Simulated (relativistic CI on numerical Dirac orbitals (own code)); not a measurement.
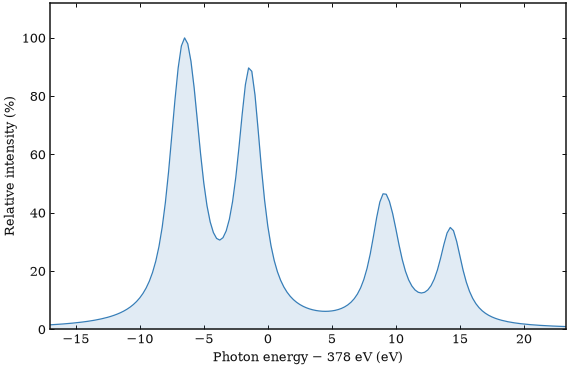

M₂,₃ X-ray absorption of Nb⁵⁺, [Kr], in a field of D4h symmetry with 10Dq = 38,150, Ds = 1,350, Dt = −540 cm⁻¹. Multiplet model: relativistic Dirac–Coulomb–Breit theory, one configuration a step, Slater integrals scaled by 0.8, 300 K, Voigt broadening (Lorentzian 2 eV, Gaussian 0.4 eV full widths), computed with a radial Dirac CI code.

Question: What does the spectrum show?

Answer: The main maxima lie at 371.5 eV (100), 376.6 eV (90), 387.1 eV (46) and 392.3 eV (35), heights in % of the largest; the centroid is at 378.2 eV. The lower edge holds 0.71 of the intensity (branching ratio, edges parted at 382 eV), and the core spin-orbit splitting of the orbitals is 15.8 eV. The ground state has S = 0.00.

Limits of the model: free-ion energies, so absolute edge positions are off by a few eV from solids.
